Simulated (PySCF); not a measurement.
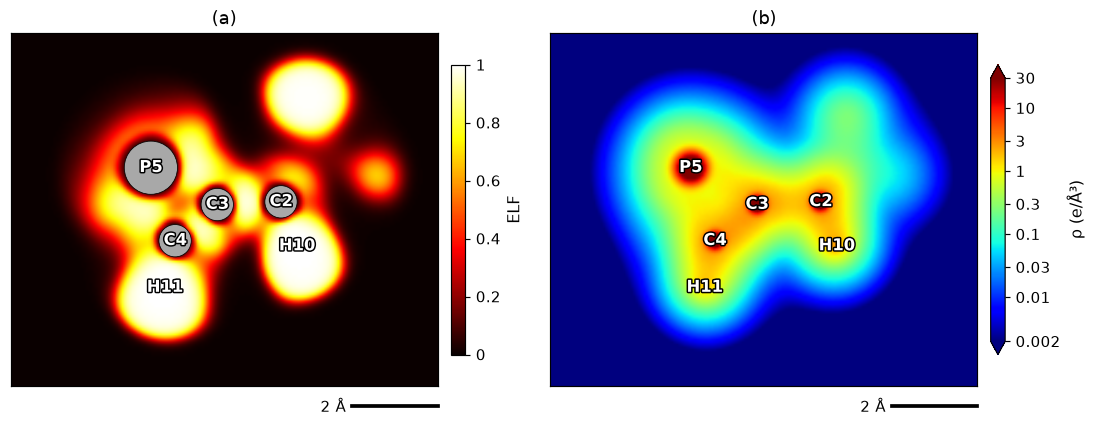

C4H8P (SMILES CCC1=C[PH2+]1) (charge +1). (a) ELF; (b) electron density on the plane of atoms C3, C2 and H10. Grey discs cover the atomic cores in the ELF map.

Geometry: GFN2-xTB, normal-mode sample at 300 K.

Level of theory: B3LYP/def2-SVPD, SCF density, gas phase (PySCF 2.14.0).

Input

```
{"job": {"kind": "uv", "xc": "B3LYP", "basis": "def2-SVPD", "nstates": 5, "ntriplets": 2}, "charge": 1, "multiplicity": 1}
C     -1.887507    -0.353620     0.326091
C     -0.900701     0.266018    -0.680919
C      0.529025     0.299481    -0.269701
C      1.538610     1.105258    -0.159862
P      1.927317    -0.552592     0.405450
H     -1.846560    -1.609726     0.195070
H     -2.981947    -0.018803    -0.137291
H     -1.811507     0.037116     1.387386
H     -0.915750    -0.405121    -1.624506
H     -1.148678     1.266584    -1.038836
H      1.936453     2.101658    -0.543585
H      2.747001    -1.261347    -0.483737
H      1.854607    -1.018946     1.768540
```

Run with:

```sh
OMP_NUM_THREADS=1 python probes_run.py task.json out
```

Describe what can be read from this map.

Atoms in the plane: C, P and H. C–C (1.30 Å): the density is about 2.5 e/Å³ at the midpoint; the ELF peaks at about 0.90 between the atoms; a multiple bond. C–P (1.77 Å): ρ at the midpoint is about 1.1 e/Å³; the ELF peaks at about 0.80 between the atoms: a covalent bond. C–H (1.09 Å): the density is about 2 e/Å³ at the midpoint; the ELF climbs to about 1 towards the hydrogen, as it does in any bond to H; a covalent bond by its length. C–C (1.49 Å): the density is about 1.7 e/Å³ at the midpoint; the ELF peaks at about 0.95 between the atoms; localised, covalent bonding.

The TDDFT B3LYP/def2-SVPD run behind this (13 atoms in its input) took 37 s of wall time on one thread of Arm Neoverse N1, with a peak memory of 0.72 GiB. The host was shared with other jobs, which can slow a run.
